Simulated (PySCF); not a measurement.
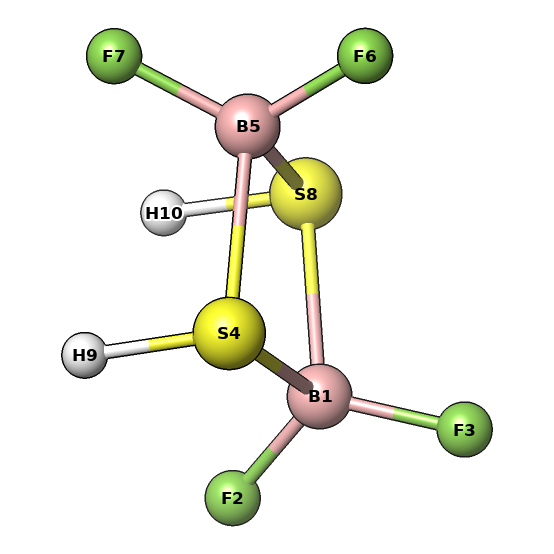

The geometry was computed by an optimisation with PBE0-D3(BJ)/def2-SVP. No frequency run is at hand to confirm it as a minimum. Level of theory: delta-SCF UKS SCAN, pcX-2 on the ionised atom (unc-x2c-TZVPall on a metal), pcseg-1 elsewhere, spin-free X2C (PySCF 2.14.0).

Give the core-electron binding energies (to vacuum; p and d levels without spin–orbit splitting) of B1 1s, F2 1s, S4 1s, S4 2p.

```tsv
atom	level	binding energy (eV)
B1	1s	199.7
F2	1s	693.2
S4	1s	2478.7
S4	2p	171.2
```

The PySCF run behind this (10 atoms in its input) took 24 s (wall time) on one thread of Arm Neoverse V1, with a peak memory of 0.65 GiB. The host was shared, so the time is rough.
